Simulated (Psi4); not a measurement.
# CH5BS (BH2(SMe)): PBE/aug-cc-pVDZ

What is the energy change on altering one bond length of CH5BS (BH2(SMe)) at PBE/aug-cc-pVDZ? 

The calculation is run with Psi4 1.11.

## 1. Starting point

CH5BS: 8 atoms, total charge 0, spin state singlet. As SMILES, `[H]B([H])SC`. The coordinates come from a GFN2-xTB relaxation.

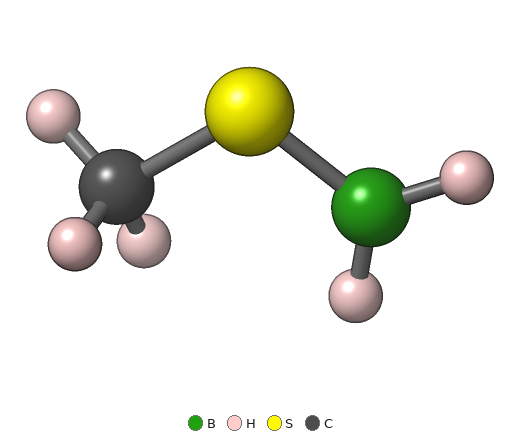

The structure, seen from a chosen angle (boron green, hydrogen pink, sulfur yellow, carbon dark grey).

## 2. Energy and forces at PBE/aug-cc-pVDZ

File job.json:

```json
{
  "schema_name": "qcschema_input",
  "schema_version": 1,
  "molecule": {
    "schema_name": "qcschema_molecule",
    "schema_version": 2,
    "symbols": ["B", "H", "H", "S", "C", "H", "H", "H"],
    "geometry": [0.95397154, 2.03432797, -1.96525848, 2.63210503, 2.1196491, -0.53318623, 0.87152279, 3.28062124, -3.78158764, -1.556643, -0.03966535, -1.47665089, -0.81545462, -1.61751108, 1.51210215, 1.2129774, -1.68556011, 1.78769981, -1.58859827, -3.512793, 1.41706783, -1.70986199, -0.57906878, 3.03979455],
    "molecular_charge": 0,
    "molecular_multiplicity": 1,
    "fix_symmetry": "c1"
  },
  "driver": "gradient",
  "model": {
    "method": "pbe",
    "basis": "aug-cc-pVDZ"
  },
  "keywords": {
    "puream": true,
    "e_convergence": 1e-09,
    "d_convergence": 1e-08,
    "scf_type": "pk",
    "dft_radial_points": 99,
    "dft_spherical_points": 590
  }
}
```

The run is started by

```bash
$ psi4 --qcschema job.json -n 1 --memory 1600MB
```

stdout:

```text
Psi4 1.11 release

  ==> Input QCSchema <==

--------------------------------------------------------------------------
{'id': None,
 'molecule': {'extras': {},
              'fix_com': False,
              'fix_orientation': False,
              'fix_symmetry': 'c1',
              'geometry': [0.95397154, 2.03432797, -1.96525848, 2.63210503, 2.1196491, -0.53318623, 0.87152279,
                           3.28062124, -3.78158764, -1.556643, -0.03966535, -1.47665089, -0.81545462, -1.61751108,
                           1.51210215, 1.2129774, -1.68556011, 1.78769981, -1.58859827, -3.512793, 1.41706783,
                           -1.70986199, -0.57906878, 3.03979455],
              'molecular_charge': 0.0,
              'molecular_multiplicity': 1.0,
              'name': 'BCH5S',
              'provenance': {'creator': 'QCElemental',
                             'routine': 'qcelemental.molparse.from_schema',
                             'version': '0.51.2'},
              'schema_name': 'qcschema_molecule',
              'schema_version': 3,
              'symbols': ['B', 'H', 'H', 'S', 'C', 'H', 'H', 'H'],
              'validated': True},
 'provenance': {'creator': 'QCElemental', 'routine': 'qcelemental.models.v1.results', 'version': '0.51.2'},
 'schema_name': 'qcschema_atomic_input',
 'schema_version': 2,
 'specification': {'driver': 'gradient',
                   'extras': {},
                   'keywords': {'d_convergence': 1e-08,
                                'dft_radial_points': 99,
                                'dft_spherical_points': 590,
                                'e_convergence': 1e-09,
                                'puream': True,
                                'scf_type': 'pk'},
                   'model': {'basis': 'aug-cc-pVDZ', 'method': 'pbe'},
                   'program': '',
                   'protocols': {'error_correction': {'default_policy': True, 'policies': None},
                                 'native_files': 'none',
                                 'schema_name': 'qcschema_atomic_protocols',
                                 'stdout': True,
                                 'wavefunction': 'none'},
                   'schema_name': 'qcschema_atomic_specification'}}
--------------------------------------------------------------------------

gradient() will perform analytic gradient computation.

   => Loading Basis Set <=

    Name: AUG-CC-PVDZ
    Role: ORBITAL
    Keyword: BASIS

         ---------------------------------------------------------
                                   SCF
                              RKS Reference
                        1 Threads,   1525 MiB Core
         ---------------------------------------------------------

  ==> Geometry <==

    Molecular point group: c1
    Full point group: C1

    Geometry (in Bohr), charge = 0, multiplicity = 1:

       Center              X                  Y                   Z               Mass
    ------------   -----------------  -----------------  -----------------  -----------------
         B            1.747412929278     2.012033609574    -1.152909333970    11.009305360000
         H            3.425546419278     2.097354739574     0.279162916030     1.007825032230
         H            1.664964179278     3.258326879574    -2.969238493970     1.007825032230
         S           -0.763201610722    -0.061959710426    -0.664301743970    31.972071174400
         C           -0.022013230722    -1.639805440426     2.324451296030    12.000000000000
         H            2.006418789278    -1.707854470426     2.600048956030     1.007825032230
         H           -0.795156880722    -3.535087360426     2.229416976030     1.007825032230
         H           -0.916420600722    -0.601363140426     3.852143696030     1.007825032230

  Running in c1 symmetry.

  Rotational constants: A =      0.71809  B =      0.25996  C =      0.19801 [cm^-1]
  Rotational constants: A =  21527.79178  B =   7793.41493  C =   5936.06328 [MHz]
  Nuclear repulsion =   94.630001555680394

  Charge       = 0
  Multiplicity = 1
  Electrons    = 32
  Nalpha       = 16
  Nbeta        = 16

  ==> Algorithm <==

  SCF Algorithm Type is PK.
  DIIS enabled.
  MOM disabled.
  Fractional occupation disabled.
  Guess Type is SAD.
  Energy threshold   = 1.00e-09
  Density threshold  = 1.00e-08
  Integral threshold = 1.00e-12

  ==> Primary Basis <==

  Basis Set: AUG-CC-PVDZ
    Blend: AUG-CC-PVDZ
    Number of shells: 54
    Number of basis functions: 118
    Number of Cartesian functions: 124
    Spherical Harmonics?: true
    Max angular momentum: 2

  ==> DFT Potential <==

   => LibXC <=

    Version 7.1.2

   => Composite Functional: PBE <=

    PBE GGA Exchange-Correlation Functional

    Deriv               =              1
    GGA                 =           TRUE
    Meta                =          FALSE

    Exchange Hybrid     =          FALSE
    MP2 Hybrid          =          FALSE

   => Exchange Functionals <=

    1.0000     XC_GGA_X_PBE

   => Correlation Functionals <=

    1.0000     XC_GGA_C_PBE

   => LibXC Density Thresholds  <==

    XC_GGA_C_PBE:  1.00E-12
    XC_GGA_X_PBE:  1.00E-15

   => Molecular Quadrature <=

    Radial Scheme          =       TREUTLER
    Pruning Scheme         =           NONE
    Nuclear Scheme         =       TREUTLER

    Blocking Scheme        =         OCTREE
    BS radius alpha        =              1
    Pruning alpha          =              1
    Radial Points          =             99
    Spherical Points       =            590
    Total Points           =         448192
    Total Blocks           =           3200
    Max Points             =            256
    Max Functions          =            118
    Weights Tolerance      =       1.00E-15

  ==> Integral Setup <==

  Using in-core PK algorithm.
   Calculation information:
      Number of atoms:                   8
      Number of AO shells:              54
      Number of primitives:            138
      Number of atomic orbitals:       124
      Number of basis functions:       118

      Integral cutoff                 1.00e-12
      Number of threads:                 1

  Performing in-core PK
  Using 49301462 doubles for integral storage.
  We computed 1101341 shell quartets total.
  Whereas there are 1103355 unique shell quartets.

  ==> DiskJK: Disk-Based J/K Matrices <==

    J tasked:                  Yes
    K tasked:                   No
    wK tasked:                  No
    Memory [MiB]:             1029
    Schwarz Cutoff:          1E-12

  Cached 7.7% of DFT collocation blocks in 0.114 [GiB].

  Minimum eigenvalue in the overlap matrix is 1.1527451965E-04.
  Reciprocal condition number of the overlap matrix is 1.0932803327E-05.
    Using symmetric orthogonalization.

  ==> Pre-Iterations <==

  SCF Guess: Superposition of Atomic Densities via on-the-fly atomic UHF (no occupation information).

   -------------------------
    Irrep   Nso     Nmo
   -------------------------
     A        118     118
   -------------------------
    Total     118     118
   -------------------------

  ==> Iterations <==

                        Total Energy        Delta E     RMS |[F,P]|

   @RKS iter SAD:  -463.35004517567671   -4.63350e+02   0.00000e+00
   @RKS iter   1:  -463.44646370452011   -9.64185e-02   7.26061e-03 ADIIS/DIIS
   @RKS iter   2:  -462.94877780010574    4.97686e-01   9.87517e-03 ADIIS/DIIS
   @RKS iter   3:  -463.87506319185934   -9.26285e-01   1.21305e-03 ADIIS/DIIS
   @RKS iter   4:  -463.88597831293129   -1.09151e-02   5.41697e-04 ADIIS/DIIS
   @RKS iter   5:  -463.88882973552870   -2.85142e-03   1.50610e-04 ADIIS/DIIS
   @RKS iter   6:  -463.88902470786928   -1.94972e-04   3.49189e-05 DIIS
   @RKS iter   7:  -463.88903184849022   -7.14062e-06   2.27405e-05 DIIS
   @RKS iter   8:  -463.88903685785766   -5.00937e-06   3.21321e-06 DIIS
   @RKS iter   9:  -463.88903695541734   -9.75597e-08   4.23498e-07 DIIS
   @RKS iter  10:  -463.88903695705682   -1.63948e-09   9.32131e-08 DIIS
   @RKS iter  11:  -463.88903695713691   -8.00924e-11   9.07500e-09 DIIS
  Energy and wave function converged.

  ==> Post-Iterations <==

   Electrons on quadrature grid:
      Ntotal   =   32.0000002851 ; deviation = 2.851e-07

    Orbital Energies [Eh]
    ---------------------

    Doubly Occupied:

       1A    -88.080944     2A     -9.928446     3A     -7.692206
       4A     -6.514336     5A     -5.714657     6A     -5.708578
       7A     -5.708309     8A     -0.725717     9A     -0.602015
      10A     -0.446996    11A     -0.395240    12A     -0.391920
      13A     -0.358321    14A     -0.302811    15A     -0.272022
      16A     -0.248728

    Virtual:

      17A     -0.074202    18A     -0.022456    19A     -0.002131
      20A      0.010053    21A      0.017268    22A      0.021501
      23A      0.036570    24A      0.042516    25A      0.046224
      26A      0.056284    27A      0.066427    28A      0.078847
      29A      0.086325    30A      0.092772    31A      0.101548
      32A      0.107993    33A      0.111336    34A      0.121449
      35A      0.126753    36A      0.129007    37A      0.152066
      38A      0.162141    39A      0.181188    40A      0.186096
      41A      0.198212    42A      0.219275    43A      0.236927
      44A      0.256595    45A      0.264387    46A      0.280402
      47A      0.307263    48A      0.313606    49A      0.318996
      50A      0.329320    51A      0.340274    52A      0.350227
      53A      0.364299    54A      0.373675    55A      0.382495
      56A      0.401688    57A      0.411525    58A      0.413892
      59A      0.422315    60A      0.440041    61A      0.449918
      62A      0.461366    63A      0.470996    64A      0.477485
      65A      0.494612    66A      0.515953    67A      0.529584
      68A      0.558242    69A      0.575082    70A      0.589109
      71A      0.626657    72A      0.644630    73A      0.661815
      74A      0.682372    75A      0.758813    76A      0.770779
      77A      0.809868    78A      0.815144    79A      0.842826
      80A      0.860868    81A      0.889616    82A      0.901427
      83A      0.912728    84A      0.948738    85A      0.980929
      86A      1.004115    87A      1.025222    88A      1.042339
      89A      1.076005    90A      1.095341    91A      1.143846
      92A      1.159551    93A      1.213400    94A      1.258333
      95A      1.377299    96A      1.425915    97A      1.442968
      98A      1.505672    99A      1.562909   100A      1.576904
     101A      1.722051   102A      1.737982   103A      1.757272
     104A      1.791128   105A      1.844044   106A      1.860011
     107A      1.871232   108A      1.908927   109A      1.937901
     110A      2.094764   111A      2.119926   112A      2.175691
     113A      2.205942   114A      2.370379   115A      2.395377
     116A      2.455660   117A      2.533828   118A      2.570065

    Final Occupation by Irrep:
              A
    DOCC [    16 ]
    NA   [    16 ]
    NB   [    16 ]

  @RKS Final Energy:  -463.88903695713691

   => Energetics <=

    Nuclear Repulsion Energy =             94.6300015556803942
    One-Electron Energy =                -824.7585303336463767
    Two-Electron Energy =                 302.9915729896827656
    DFT Exchange-Correlation Energy =     -36.7520811688536426
    Empirical Dispersion Energy =           0.0000000000000000
    VV10 Nonlocal Energy =                  0.0000000000000000
    Total Energy =                       -463.8890369571369092

Computation Completed

Properties will be evaluated at   0.000000,   0.000000,   0.000000 [a0]

Properties computed using the SCF density matrix

 Multipole Moments:

 ------------------------------------------------------------------------------------
     Multipole            Electronic (a.u.)      Nuclear  (a.u.)        Total (a.u.)
 ------------------------------------------------------------------------------------

 L = 1.  Multiply by 2.5417464519 to convert [e a0] to [Debye]
 Dipole X            :         -1.7630879            1.7791114            0.0160235
 Dipole Y            :          0.8767637           -1.2586433           -0.3818796
 Dipole Z            :         -2.9681453            3.5448673            0.5767219
 Magnitude           :                                                    0.6918793

 ------------------------------------------------------------------------------------

	total time  =         22 seconds =       0.37 minutes

         ------------------------------------------------------------
                                   SCF GRAD
         ------------------------------------------------------------

  ==> Geometry <==

    Molecular point group: c1
    Full point group: C1

    Geometry (in Bohr), charge = 0, multiplicity = 1:

       Center              X                  Y                   Z               Mass
    ------------   -----------------  -----------------  -----------------  -----------------
         B            1.747412929278     2.012033609574    -1.152909333970    11.009305360000
         H            3.425546419278     2.097354739574     0.279162916030     1.007825032230
         H            1.664964179278     3.258326879574    -2.969238493970     1.007825032230
         S           -0.763201610722    -0.061959710426    -0.664301743970    31.972071174400
         C           -0.022013230722    -1.639805440426     2.324451296030    12.000000000000
         H            2.006418789278    -1.707854470426     2.600048956030     1.007825032230
         H           -0.795156880722    -3.535087360426     2.229416976030     1.007825032230
         H           -0.916420600722    -0.601363140426     3.852143696030     1.007825032230

  Nuclear repulsion =   94.630001555680394

  ==> Basis Set <==

  Basis Set: AUG-CC-PVDZ
    Blend: AUG-CC-PVDZ
    Number of shells: 54
    Number of basis functions: 118
    Number of Cartesian functions: 124
    Spherical Harmonics?: true
    Max angular momentum: 2

  ==> DirectJKGrad: Integral-Direct SCF Gradients <==

    Gradient:                    1
    J tasked:                  Yes
    K tasked:                   No
    wK tasked:                  No
    Integrals threads:           1
    Schwarz Cutoff:          1E-12

  ==> DFT Potential <==

   => LibXC <=

    Version 7.1.2

   => Composite Functional: PBE <=

    PBE GGA Exchange-Correlation Functional

    Deriv               =              1
    GGA                 =           TRUE
    Meta                =          FALSE

    Exchange Hybrid     =          FALSE
    MP2 Hybrid          =          FALSE

   => Exchange Functionals <=

    1.0000     XC_GGA_X_PBE

   => Correlation Functionals <=

    1.0000     XC_GGA_C_PBE

   => LibXC Density Thresholds  <==

    XC_GGA_C_PBE:  1.00E-12
    XC_GGA_X_PBE:  1.00E-15

   => Molecular Quadrature <=

    Radial Scheme          =       TREUTLER
    Pruning Scheme         =           NONE
    Nuclear Scheme         =       TREUTLER

    Blocking Scheme        =         OCTREE
    BS radius alpha        =              1
    Pruning alpha          =              1
    Radial Points          =             99
    Spherical Points       =            590
    Total Points           =         448192
    Total Blocks           =           3200
    Max Points             =            256
    Max Functions          =            118
    Weights Tolerance      =       1.00E-15

  -Total Gradient:
     Atom            X                  Y                   Z
    ------   -----------------  -----------------  -----------------
       1        0.002448593787     0.002661570414    -0.000740422558
       2       -0.015035250013    -0.000890283520    -0.012863935432
       3        0.001540325998    -0.011204157858     0.016698948816
       4        0.010388744895     0.006018870724     0.001849050176
       5        0.003164748902    -0.004232554821     0.006484586015
       6       -0.011698299750     0.000478425443    -0.001543431173
       7        0.004348483269     0.011843907905    -0.000668614850
       8        0.004836885539    -0.004679573493    -0.009217468561

	total time  =         11 seconds =       0.18 minutes

    Psi4 run time: 0:00:32.67
```

The result, in JSON:

```text
{
 "driver": "gradient",
 "model": {
  "method": "pbe",
  "basis": "aug-cc-pVDZ"
 },
 "success": true,
 "return_result": [0.0024485937871812427, 0.0026615704137251846, -0.000740422558279781, -0.01503525001340869, -0.000890283519630327, -0.012863935432326196, 0.0015403259983855135, -0.011204157858219627, 0.016698948815795284, 0.010388744895060087, 0.006018870723974751, 0.0018490501756647931, 0.00316474890205503, -0.00423255482076379, 0.006484586014630117, -0.011698299750409702, 0.0004784254429623311, -0.0015434311731662154, 0.004348483269402313, 0.011843907905016021, -0.0006686148501516298, 0.004836885538637425, -0.004679573492657019, -0.00921746856059144],
 "properties": {
  "calcinfo_nbasis": 118,
  "calcinfo_nmo": 118,
  "calcinfo_nalpha": 16,
  "calcinfo_nbeta": 16,
  "calcinfo_natom": 8,
  "nuclear_repulsion_energy": 94.6300015556804,
  "return_energy": -463.8890369571369,
  "return_gradient": [0.0024485937871812427, 0.0026615704137251846, -0.000740422558279781, -0.01503525001340869, -0.000890283519630327, -0.012863935432326196, 0.0015403259983855135, -0.011204157858219627, 0.016698948815795284, 0.010388744895060087, 0.006018870723974751, 0.0018490501756647931, 0.00316474890205503, -0.00423255482076379, 0.006484586014630117, -0.011698299750409702, 0.0004784254429623311, -0.0015434311731662154, 0.004348483269402313, 0.011843907905016021, -0.0006686148501516298, 0.004836885538637425, -0.004679573492657019, -0.00921746856059144],
  "scf_one_electron_energy": -824.7585303336464,
  "scf_two_electron_energy": 302.99157298968277,
  "scf_xc_energy": -36.75208116885364,
  "scf_dipole_moment": [0.016023489165605254, -0.3818796178631554, 0.5767219421752867],
  "scf_total_energy": -463.8890369571369,
  "scf_total_gradient": [0.0024485937871812427, 0.0026615704137251846, -0.000740422558279781, -0.01503525001340869, -0.000890283519630327, -0.012863935432326196, 0.0015403259983855135, -0.011204157858219627, 0.016698948815795284, 0.010388744895060087, 0.006018870723974751, 0.0018490501756647931, 0.00316474890205503, -0.00423255482076379, 0.006484586014630117, -0.011698299750409702, 0.0004784254429623311, -0.0015434311731662154, 0.004348483269402313, 0.011843907905016021, -0.0006686148501516298, 0.004836885538637425, -0.004679573492657019, -0.00921746856059144],
  "scf_iterations": 11
 }
}
```

Wall time 34 s (1 thread of Intel Xeon 6975P-C (Granite Rapids), shared host); peak memory 0.8 GiB.

(Part 1 of 2 ends here.)
